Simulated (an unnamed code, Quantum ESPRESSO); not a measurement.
# honeycomb SnTe, layer by layer, part 4 of 8

Aim: screening, gap and ionisation potential of honeycomb SnTe against the number of layers.

Quantum ESPRESSO 7.5; plane-wave DFT, PBE, GBRV ultrasoft pseudopotentials; geometry by the unnamed code with PAW datasets.

So far. Step 6 (Electrostatic potential, 1 layer): The slope in the vacuum is 0.100 eV/Å for an applied 0.10 V/Å, as it should be. Step 7 (Bands along a path, 1 layer: no field): Along this path the valence top lies at Γ and the conduction bottom between Γ and M.

**9. Relaxation with the unnamed code, 2 layers**

Level of this step: plane-wave DFT, PBE-D3(BJ), unnamed-code PAW (unnamed code).

System of this step: honeycomb SnTe, 2 layers, AA' stacking. The cell holds 4 atoms: 2 Te and 2 Sn. Its edges and angles: a = 4.180 Å, b = 4.180 Å, c = 23.680 Å, α = 90.0°, β = 90.0°, γ = 120.0°. It derives from SnTe. Vacuum lies along c.

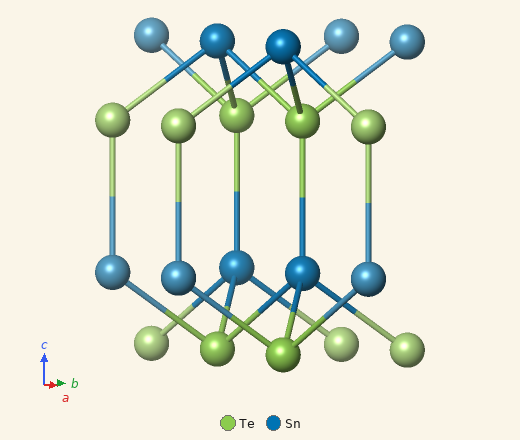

The cell of this step (tellurium green, tin blue). 2×1×1 cells are drawn. Some periodic images of atoms are drawn too.

Contents of input.yaml:

```yaml
crystal:
  lattice:
    - [4.18, 0.0, 0.0]
    - [-2.09, 3.6199861878, 0.0]
    - [0.0, 0.0, 23.68]
  atoms:
    - { symbol: Te, position: [0.6666666667, 0.3333333333, 0.3589527027] }
    - { symbol: Sn, position: [0.3333333333, 0.6666666667, 0.4303209459] }
    - { symbol: Te, position: [0.3333333333, 0.6666666667, 0.5696790541] }
    - { symbol: Sn, position: [0.6666666667, 0.3333333333, 0.6410472973] }
kpoints:
  mp_grid: { grid: [6, 6, 1] }
hamiltonian:
  xc: pbe
  dispersion: d3bj
scf:
  occupations: { method: fermi_dirac, width: 0.05 }
  convergence: { dr2_threshold: 1.0e-08 }
efield:
  axis: 3
  dipole_correction: true
  ramp_position: 0.97
  ramp_width: 0.04
relax:
  f_tol: 0.01
  cell: { fix: [c, alpha, beta] }
output:
  write_potential: true
  write_density: true
  volumetric_format: npy
```

Command:

```sh
dft run input.yaml --threads 4 --pin off --max-ram 8192MiB --backend cpu --events-out ev --progress --plain --runs-dir out
```

Numbers of over 12 decimals in the logs are rounded to 6 here.

What it wrote:

```text
[...]
Crystal: 4 atoms, lattice volume = 358.315 Å³
Basis set: ecut = 420 eV, 6913 PW (Γ), exchange–correlation on 60×60×320 points (8 copies of the dense FFT grid, shifted against one another)
Bands: 36, of which v1, the nominal top of the filled ones, is band 30 counted from 1 (29 counted from 0)
Symmetry: 6 space group operations
[...]
k-points: 7 of 36 (time reversal used)
[...]
SCF iter   1: F=—  HF=-26009.835804 eV  |F-HF|=—  |Δ(HF+E_count)|=         —  Δρ=1.33e-3  dr2=6.01e-2  ethr=1.77e-3  p=0.074 e·Å  D=3.72e-2 V/Å  ΔV_dip=-0.88 eV  dr2_dipole=1.76e-2  V_vac-E_F(+/−)=3.58/4.46 eV  ⟨swp⟩=9.4  Hψ=1219  notcnv=0
[...]
SCF iter   9: F=-26009.828783 eV  HF=-26009.828783 eV  |F-HF|=2.70e-9  |Δ(HF+E_count)|=   4.63e-8  Δρ=6.74e-7  dr2=3.10e-9  ethr=1.67e-11  p=0.093 e·Å  D=4.70e-2 V/Å  ΔV_dip=-1.11 eV  dr2_dipole=6.17e-10  V_vac-E_F(+/−)=3.58/4.70 eV  ⟨swp⟩=9.6  Hψ=1554  notcnv=0
SCF 1 converged in 9 iterations: F = -26009.828783 eV  dr2 = 3.10e-9
[...]
relax step   1: F+E_penalty+E_count = -26009.82878283 eV  Δ(F+E_penalty+E_count) = +0.000e0 eV  max|allowed force component| = 6.741e-1 eV/Å  Δτ_max = 0.0000 Å  P = +0.464 GPa  Ω = 358.315 Å³  fix = [c, alpha, beta]  reactions: c +1.297 GPa  (9 SCF iters, accepted)
Crystal: 4 atoms, lattice volume = 359.674 Å³
[...]
SCF iter   9: F=-26009.979820 eV  HF=-26009.979820 eV  |F-HF|=1.28e-8  |Δ(HF+E_count)|=   2.09e-7  Δρ=1.20e-6  dr2=6.38e-9  ethr=1.67e-11  p=0.090 e·Å  D=4.55e-2 V/Å  ΔV_dip=-1.08 eV  dr2_dipole=1.92e-11  V_vac-E_F(+/−)=3.66/4.74 eV  ⟨swp⟩=7.9  Hψ=1706  notcnv=0
SCF 2 converged in 9 iterations: F = -26009.979820 eV  dr2 = 6.38e-9
relax step   2: F+E_penalty+E_count = -26009.97981976 eV  Δ(F+E_penalty+E_count) = -1.510e-1 eV  max|allowed force component| = 2.232e-1 eV/Å  Δτ_max = 0.1948 Å  P = +0.036 GPa  Ω = 359.674 Å³  energy of the carried Pulay correction = -8.390e-5 eV  fix = [c, alpha, beta]  reactions: c +0.461 GPa  (9 SCF iters, accepted)
Crystal: 4 atoms, lattice volume = 356.392 Å³
Basis set: ecut = 420 eV, 6901 PW (Γ), exchange–correlation on 60×60×320 points (8 copies of the dense FFT grid, shifted against one another)
[...]
SCF iter   9: F=-26009.998365 eV  HF=-26009.998365 eV  |F-HF|=4.69e-9  |Δ(HF+E_count)|=   1.04e-7  Δρ=6.82e-7  dr2=2.98e-9  ethr=1.67e-11  p=0.096 e·Å  D=4.87e-2 V/Å  ΔV_dip=-1.15 eV  dr2_dipole=4.09e-11  V_vac-E_F(+/−)=3.72/4.88 eV  ⟨swp⟩=7.6  Hψ=1708  notcnv=0
SCF 3 converged in 9 iterations: F = -26009.998365 eV  dr2 = 2.98e-9
relax step   3: F+E_penalty+E_count = -26009.99836480 eV  Δ(F+E_penalty+E_count) = -1.855e-2 eV  max|allowed force component| = 4.549e-1 eV/Å  Δτ_max = 0.2000 Å  P = -0.396 GPa  Ω = 356.392 Å³  energy of the carried Pulay correction = +1.192e-4 eV  fix = [c, alpha, beta]  reactions: c -0.347 GPa  (9 SCF iters, accepted)
[...]
relax step   4: F+E_penalty+E_count = -26010.01833704 eV  Δ(F+E_penalty+E_count) = -1.997e-2 eV  max|allowed force component| = 1.776e-2 eV/Å  Δτ_max = 0.0585 Å  P = -0.068 GPa  Ω = 351.504 Å³  energy of the carried Pulay correction = +4.252e-4 eV  fix = [c, alpha, beta]  reactions: c -0.022 GPa  (8 SCF iters, accepted)
[...]
relax step   5: F+E_penalty+E_count = -26010.01910784 eV  Δ(F+E_penalty+E_count) = -7.708e-4 eV  max|allowed force component| = 6.618e-3 eV/Å  Δτ_max = 0.0078 Å  P = -0.004 GPa  Ω = 349.118 Å³  energy of the carried Pulay correction = +5.761e-4 eV  fix = [c, alpha, beta]  reactions: c -0.010 GPa  (7 SCF iters, accepted)
[...]
SCF iter   4: F=-26010.018548 eV  HF=-26010.018548 eV  |F-HF|=5.59e-9  |Δ(HF+E_count)|=   9.01e-9  Δρ=1.05e-6  dr2=5.55e-9  ethr=1.67e-11  p=0.081 e·Å  D=4.19e-2 V/Å  ΔV_dip=-0.99 eV  dr2_dipole=2.09e-9  V_vac-E_F(+/−)=3.81/4.81 eV  ⟨swp⟩=9.1  Hψ=1757  notcnv=0
SCF 6 converged in 4 iterations: F = -26010.018548 eV  dr2 = 5.55e-9
relax step   6: F+E_penalty+E_count = -26010.01854756 eV  Δ(F+E_penalty+E_count) = +5.603e-4 eV  max|allowed force component| = 6.530e-3 eV/Å  Δτ_max = 0.0000 Å  P = -0.004 GPa  Ω = 349.118 Å³  fix = [c, alpha, beta]  reactions: c -0.010 GPa  stress off target by 1.45e-3 GPa on what of the cell is left free  SCF on the basis re-selected at this cell (its energy is not comparable with the rows above)  (4 SCF iters)
basis re-selected at this cell: Δ(F+E_penalty+E_count) = +5.603e-4 eV, ΔP = -0.000 GPa vs the last step (what re-selecting the basis moved, of the pressure what is left beyond the Pulay correction that the steps carried, after the strain that the cell walked since its last selection, with what the two solves' SCF thresholds leave and, on support functions, any second-order correction that the steps lacked; it is no m [...]
SCF converged after 4 iterations
Free energy (F): -26010.018548 eV
[...]
Internal energy: -26010.018544 eV  (E = F + TS)
E sigma→0 (E₀):  -26010.018546 eV
Entropy (-TS):   -0.000003 eV (-0.001 meV/atom)
Fermi energy:    0.628712 eV
Dipole field:    D = 0.041863 V/Å  (p = 0.080768 e·Å, saw-weighted, corrected)
Work function:   Φ+ = 3.8135 eV   Φ− = 4.8048 eV
[...]
--- Forces (eV/Å), atoms counted from 1 ---
  atom   1  Te     0.00000000     0.00000000     0.00361009
  atom   2  Sn    -0.00000000    -0.00000000    -0.00465056
  atom   3  Te     0.00000000    -0.00000000     0.00653388
  atom   4  Sn     0.00000000     0.00000000    -0.00547639
  max |Σ_I F_I| component: 1.70e-5 eV/Å
--- Stress (GPa, compression-positive) ---
       -0.001451      -0.000000       0.000000
       -0.000000      -0.001451      -0.000000
        0.000000      -0.000000      -0.009853
  P = ⅓ Tr σ = -0.0043 GPa (-0.043 kbar)
--- Band table (eV; the first three rows and the last of 7) ---
  k-point 0: bands = [... 26 lower, -0.4747, -0.1055, 0.0192, 0.0192, 1.6900, 2.4356, 3.2659, 3.2659, ... 2 higher]
  k-point 1: bands = [... 26 lower, -1.0445, -0.8753, -0.3833, 0.0209, 1.9228, 2.4995, 3.2589, 3.5346, ... 2 higher]
  k-point 2: bands = [... 26 lower, -1.4760, -1.1848, -0.9862, -0.3889, 1.2197, 1.9344, 2.9653, 3.6048, ... 2 higher]
  k-point 6: bands = [... 26 lower, -2.4699, -1.8642, -1.5355, -0.9740, 1.2962, 1.9460, 2.9976, 3.2707, ... 2 higher]
--- Relaxed structure (5 steps of the walk, 5 accepted, 1 SCFs on fresh bases) ---
[...]
cell:  # Å, volume = 349.1176 Å³
    - [4.126004, 0.0, 0]
    - [-2.063002, 3.573225, 0]
    - [0, 0, 23.68]
  atoms:
    - { symbol: Te, position: [0.666667, 0.333333, 0.343153] }
    - { symbol: Sn, position: [0.333333, 0.666667, 0.415172] }
    - { symbol: Te, position: [0.333333, 0.666667, 0.584721] }
    - { symbol: Sn, position: [0.666667, 0.333333, 0.656954] }
```

Wall time 15 s (4 threads of Arm Neoverse V1, shared host); peak memory 0.68 GiB.

The steps of the relaxation:

```
step  energy less that of the first step (eV)  largest force component (eV/Å)  pressure (GPa)  volume (Å³)
   1                                   0.0000                          0.6741            0.46       358.31
   2                                  -0.1510                          0.2232            0.04       359.67
   3                                  -0.1696                          0.4549           -0.40       356.39
   4                                  -0.1896                          0.0178           -0.07       351.50
   5                                  -0.1903                          0.0066            0.00       349.12
  6*                                  -0.1898                          0.0065            0.00       349.12
```

Relaxation steps marked * repeat the geometry before them on a plane-wave basis chosen anew for their cell, so energy and pressure can jump there.

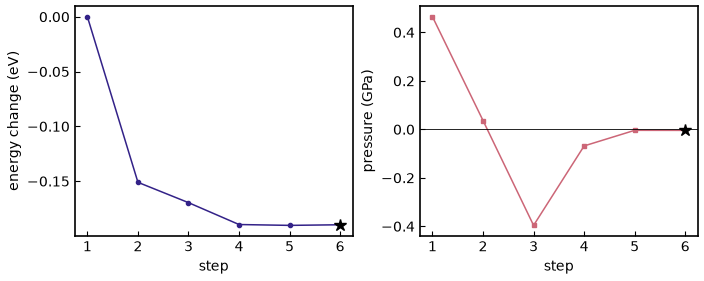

Energy and pressure along the relaxation. Stars mark steps on a basis chosen anew.

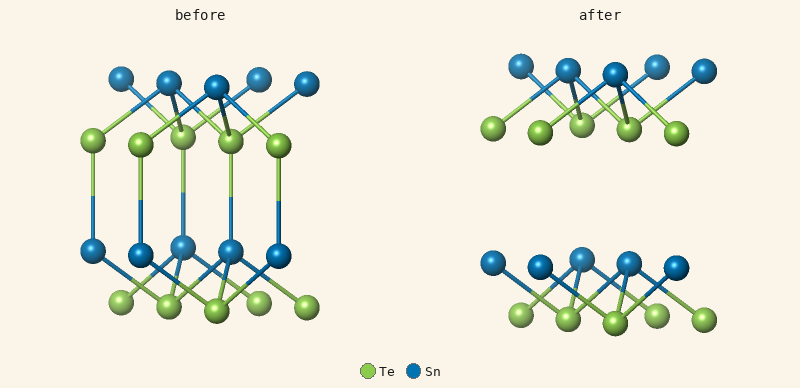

The structure before and after the relaxation, drawn at the same scale.

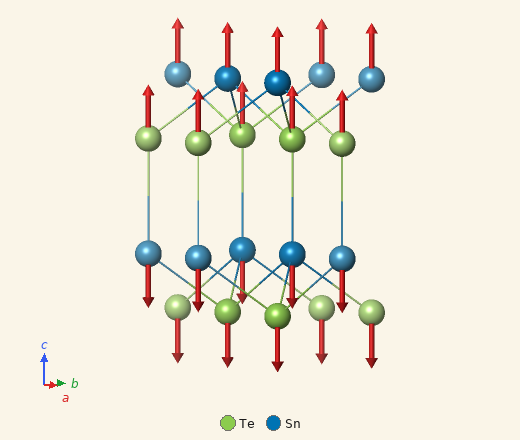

Displacements in the relaxation, exaggerated, measured against the changing cell; the longest in the cell stands for 0.38 Å. 2×1×1 cells are drawn. Some periodic images of atoms are drawn too.

```csv
cell as run,before,after,change
a (Å),4.180,4.126,-1.3 %
b (Å),4.180,4.126,-1.3 %
```

The atoms that moved most (Å, along periodic axes as changes of fractional coordinates times the final cell, across vacuum about the mean position):

```
atom     dx     dy      dz  length
 Sn4  0.000  0.000   0.377   0.377
 Te1  0.000  0.000  -0.374   0.374
 Sn2  0.000  0.000  -0.359   0.359
 Te3  0.000  0.000   0.356   0.356
```

The relaxed structure:

```cif
data_structure
_symmetry_space_group_name_H-M 'P 1'
_symmetry_Int_Tables_number 1
_cell_length_a 4.1260
_cell_length_b 4.1260
_cell_length_c 23.6800
_cell_angle_alpha 90.000
_cell_angle_beta 90.000
_cell_angle_gamma 120.000
_cell_volume 349.12
loop_
_atom_site_label
_atom_site_type_symbol
_atom_site_fract_x
_atom_site_fract_y
_atom_site_fract_z
_atom_site_occupancy
Te1 Te 0.66667 0.33333 0.34315 1
Sn2 Sn 0.33333 0.66667 0.41517 1
Te3 Te 0.33333 0.66667 0.58472 1
Sn4 Sn 0.66667 0.33333 0.65695 1
```

This step gave:

| Property | Result |
| --- | --- |
| free energy | -26010.0185 eV |
| Fermi energy | 0.6287 eV |
| gap by band count | 1.199 eV |
| dipole along the normal | 0.08077 e·Å |
| vacuum level at the upper face over a Fermi level inside the gap | 3.814 eV |
| vacuum level at the lower face over a Fermi level inside the gap | 4.805 eV |

**10. Ground state, 2 layers: no field**

Level of this step: plane-wave DFT, PBE, GBRV ultrasoft pseudopotentials (Quantum ESPRESSO 7.5).

Contents of n2.f0.in:

```
&control
  prefix = 'n2.f0'
  outdir = './out'
  pseudo_dir = './pseudo'
  calculation = 'scf'
  tprnfor = .true.
  tefield = .true.
  dipfield = .true.
/
&system
  ibrav = 0
  nat = 4
  ntyp = 2
  ecutwfc = 40
  ecutrho = 200
  occupations = 'smearing'
  smearing = 'fd'
  degauss = 0.004
  edir = 3
  emaxpos = 0.97
  eopreg = 0.04
  eamp = 0.0
  nbnd = 24
/
&electrons
  conv_thr = 1e-09
  mixing_beta = 0.4
  electron_maxstep = 120
  mixing_mode = 'plain'
/
ATOMIC_SPECIES
  Te  127.6000  te_pbe_v1.uspp.F.UPF
  Sn  118.7100  sn_pbe_v1.4.uspp.F.UPF
CELL_PARAMETERS angstrom
  4.12600449508186 0.00000000000000 0.00000000000000
  -2.06300224754093 3.57322470886967 -0.00000000000000
  0.00000000000000 -0.00000000000000 23.68000000000000
ATOMIC_POSITIONS crystal
  Te  0.666666666667 0.333333333333 0.343153241218
  Sn  0.333333333333 0.666666666667 0.415171786732
  Te  0.333333333333 0.666666666667 0.584720922036
  Sn  0.666666666667 0.333333333333 0.656954050014
K_POINTS automatic
  6 6 1 0 0 0
```

Command:

```sh
OMP_NUM_THREADS=1 mpirun -n 4 pw.x -nk 2 -in n2.f0.in > n2.f0.out
```

What it wrote:

```text
[banner, memory and clock lines left out]
Program PWSCF v.7.5 starts
[...]
number of electrons       =        40.00
     number of Kohn-Sham states=           24
     kinetic-energy cutoff     =      40.0000  Ry
     charge density cutoff     =     200.0000  Ry
[...]
number of k points=    20  Fermi-Dirac smearing, width (Ry)=  0.0040
[...]
Dense  grid:   112683 G-vectors     FFT dimensions: (  36,  36, 216)
[...]
negative rho (up, down):  2.629E-04 0.000E+00
[...]
Starting wfcs are   26 randomized atomic wfcs
[...]
negative rho (up, down):  5.203E-06 0.000E+00
[...]
estimated scf accuracy    <      96.43895024 Ry
[...]
estimated scf accuracy    <    1998.75544966 Ry
[...]
estimated scf accuracy    <     925.14087388 Ry
[...]
estimated scf accuracy    <      40.78110439 Ry
[...]
estimated scf accuracy    <       8.71868453 Ry
[...]
estimated scf accuracy    <       7.81096159 Ry
[...]
estimated scf accuracy    <       2.14223799 Ry
[...]
estimated scf accuracy    <       0.55966002 Ry
[...]
estimated scf accuracy    <       0.35250535 Ry
[...]
estimated scf accuracy    <       1.93230192 Ry
[...]
estimated scf accuracy    <       0.23602083 Ry
[...]
estimated scf accuracy    <       0.12618882 Ry
[...]
negative rho (up, down):  1.146E-06 0.000E+00
[...]
estimated scf accuracy    <       0.04447153 Ry
[...]
negative rho (up, down):  8.675E-07 0.000E+00
[...]
estimated scf accuracy    <       0.03261395 Ry
[...]
negative rho (up, down):  6.651E-04 0.000E+00
[...]
estimated scf accuracy    <       0.02625275 Ry
[...]
negative rho (up, down):  9.924E-04 0.000E+00
[...]
estimated scf accuracy    <       0.02018399 Ry
[...]
negative rho (up, down):  6.867E-04 0.000E+00
[...]
estimated scf accuracy    <       0.01705019 Ry
[...]
negative rho (up, down):  2.044E-03 0.000E+00
[...]
estimated scf accuracy    <       0.01027186 Ry
[...]
negative rho (up, down):  4.714E-04 0.000E+00
[...]
estimated scf accuracy    <       0.00781642 Ry
[...]
negative rho (up, down):  1.235E-04 0.000E+00
[...]
estimated scf accuracy    <       0.00008993 Ry
[...]
negative rho (up, down):  2.364E-05 0.000E+00
[...]
estimated scf accuracy    <       0.00002272 Ry
[...]
negative rho (up, down):  4.381E-05 0.000E+00
[...]
estimated scf accuracy    <       0.00000797 Ry
[...]
negative rho (up, down):  4.390E-05 0.000E+00
[...]
estimated scf accuracy    <       0.00000109 Ry
[...]
negative rho (up, down):  4.531E-05 0.000E+00
[...]
estimated scf accuracy    <       0.00000034 Ry
[...]
negative rho (up, down):  5.305E-05 0.000E+00
[...]
estimated scf accuracy    <       0.00000018 Ry
[...]
negative rho (up, down):  5.327E-05 0.000E+00
[...]
Total length         42.9588 bohr
[...]
estimated scf accuracy    <          8.4E-09 Ry
[...]
negative rho (up, down):  5.435E-05 0.000E+00
[...]
Computed dipole along edir(3) :
        Dipole                0.1515 Ry au,          0.3852 Debye
        Dipole field          0.0008 Ry au,
        Potential amp.       -0.0694 Ry
        Total length         42.9588 bohr
[...]
the Fermi energy is     0.1011 ev
!    total energy              =    -371.52111338 Ry
     estimated scf accuracy    <          8.3E-10 Ry
     smearing contrib. (-TS)   =      -0.00000076 Ry
     internal energy E=F+TS    =    -371.52111263 Ry
[...]
one-electron contribution =   -1086.05729646 Ry
     hartree contribution      =     555.39692776 Ry
     xc contribution           =    -114.72705561 Ry
     ewald contribution        =     273.86618919 Ry
     electric field correction =       0.00012250 Ry
     convergence has been achieved in  27 iterations
     negative rho (up, down):  5.435E-05 0.000E+00
[...]
Total force =     0.004080     Total SCF correction =     0.000119
[...]
```

Read from the output:

- free energy: -5054.8023 eV
- Fermi energy: 0.1011 eV
- dipole along the normal: 0.08020 e·Å
- valence top, on the run's zero: -0.5003 eV
- conduction bottom, on the run's zero: 0.6854 eV
- gap by band count: 1.186 eV

**11. Electrostatic potential, 2 layers**

Contents of n2.f0.pot.in:

```
&inputpp
  prefix = 'n2.f0'
  outdir = './out'
  filplot = 'n2.f0.pot.dat'
  plot_num = 11
/
```

Command:

```sh
OMP_NUM_THREADS=1 mpirun -n 4 pp.x -in n2.f0.pot.in > n2.f0.pot.out
```

This step gave:

| Property | Result |
| --- | --- |
| slope of the potential above | 2.59e-4 eV/Å |
| upper vacuum line continued to the top atoms, over the valence top | 4.417 eV |
| slope of the potential below | -8.45e-5 eV/Å |
| lower vacuum line continued to the bottom atoms, over the valence top | 5.403 eV |
| vacuum level at the upper face over the valence top of the mesh | 4.419 eV |
| vacuum level at the lower face over the valence top of the mesh | 5.403 eV |

**12. Ground state, 2 layers: field 0.1 V/Å**

n2.f1.in, as its differences from the input of step 10:

```diff
@@ -1,3 +1,3 @@
 &control
-  prefix = 'n2.f0'
+  prefix = 'n2.f1'
   outdir = './out'
@@ -21,3 +21,3 @@
   eopreg = 0.04
-  eamp = 0.0
+  eamp = 0.00194469
   nbnd = 24
@@ -29,2 +29,3 @@
   mixing_mode = 'plain'
+  startingpot = 'file'
 /
```

Command:

```sh
cp -r out/n2.f0.save out/n2.f1.save
OMP_NUM_THREADS=1 mpirun -n 4 pw.x -nk 2 -in n2.f1.in > n2.f1.out
```

What it wrote:

```text
[banner, memory and clock lines left out]
Program PWSCF v.7.5 starts
[...]
number of electrons       =        40.00
     number of Kohn-Sham states=           24
     kinetic-energy cutoff     =      40.0000  Ry
     charge density cutoff     =     200.0000  Ry
[...]
number of k points=    20  Fermi-Dirac smearing, width (Ry)=  0.0040
[...]
Dense  grid:   112683 G-vectors     FFT dimensions: (  36,  36, 216)
[...]
The initial density is read from file :
[...]
negative rho (up, down):  5.435E-05 0.000E+00
[...]
Starting wfcs are   26 randomized atomic wfcs
[...]
negative rho (up, down):  5.444E-05 0.000E+00
[...]
estimated scf accuracy    <       0.01865090 Ry
[...]
negative rho (up, down):  5.365E-05 0.000E+00
[...]
estimated scf accuracy    <       0.23222102 Ry
[...]
negative rho (up, down):  5.383E-05 0.000E+00
[...]
estimated scf accuracy    <       0.00053306 Ry
[...]
negative rho (up, down):  5.409E-05 0.000E+00
[...]
estimated scf accuracy    <       0.00042415 Ry
[...]
negative rho (up, down):  5.423E-05 0.000E+00
[...]
estimated scf accuracy    <       0.00006785 Ry
[...]
negative rho (up, down):  5.445E-05 0.000E+00
[...]
estimated scf accuracy    <       0.00002630 Ry
[...]
negative rho (up, down):  5.458E-05 0.000E+00
[...]
estimated scf accuracy    <       0.00000290 Ry
[...]
negative rho (up, down):  5.467E-05 0.000E+00
[...]
estimated scf accuracy    <       0.00000067 Ry
[...]
negative rho (up, down):  5.468E-05 0.000E+00
[...]
estimated scf accuracy    <       0.00000048 Ry
[...]
negative rho (up, down):  5.469E-05 0.000E+00
[...]
estimated scf accuracy    <       0.00000003 Ry
[...]
negative rho (up, down):  5.470E-05 0.000E+00
[...]
estimated scf accuracy    <          3.7E-09 Ry
[...]
negative rho (up, down):  5.470E-05 0.000E+00
[...]
Computed dipole along edir(3) :
        Dipole                0.2951 Ry au,          0.7500 Debye
        Dipole field          0.0016 Ry au,
        E field amplitude [Ha a.u.]:  1.9447E-03
        Potential amp.        0.0319 Ry
        Total length         42.9588 bohr
[...]
the Fermi energy is     0.1248 ev
!    total energy              =    -371.52198209 Ry
     estimated scf accuracy    <          4.4E-10 Ry
     smearing contrib. (-TS)   =      -0.00000046 Ry
     internal energy E=F+TS    =    -371.52198163 Ry
[...]
one-electron contribution =   -1086.01139511 Ry
     hartree contribution      =     555.35262293 Ry
     xc contribution           =    -114.72871540 Ry
     ewald contribution        =     273.86618919 Ry
     electric field correction =      -0.00068324 Ry
     convergence has been achieved in  12 iterations
     negative rho (up, down):  5.470E-05 0.000E+00
[...]
Total force =     0.003916     Total SCF correction =     0.000052
[...]
```

Numbers from this step:

| Quantity | Value |
| --- | --- |
| free energy | -5054.8141 eV |
| Fermi energy | 0.1248 eV |
| dipole along the normal | 0.1561 e·Å |
| valence top, on the run's zero | -0.5019 eV |
| conduction bottom, on the run's zero | 0.7387 eV |
| gap by band count | 1.241 eV |

**13. Electrostatic potential, 2 layers**

Contents of n2.f1.pot.in:

```
&inputpp
  prefix = 'n2.f1'
  outdir = './out'
  filplot = 'n2.f1.pot.dat'
  plot_num = 11
/
```

Command:

```sh
OMP_NUM_THREADS=1 mpirun -n 4 pp.x -in n2.f1.pot.in > n2.f1.pot.out
```

Read from the output:

```
slope of the potential above                                          : 0.1002 eV/Å
upper vacuum line continued to the top atoms, over the valence top    : 4.336 eV
slope of the potential below                                          : 0.09989 eV/Å
lower vacuum line continued to the bottom atoms, over the valence top : 5.509 eV
```

The slope in the vacuum is 0.100 eV/Å for an applied 0.10 V/Å, as it should be.

(Part 4 of 8 ends here.)

[Logs are printed without paths, hosts, clocks, repeated set-up lines and the standing remarks that a program may print on its own settings, such as how far it seeks lower states.]

[Hosts, paths, dates, database ids (printed as entryN), source tags and the programs' standing remarks are cut or masked in the printed files.]

[Maps of the electrostatic potential energy from the unnamed code leave out the sawtooth potential of an applied field or a dipole correction, so their vacuum need not be flat; planar profiles and work functions include it.]
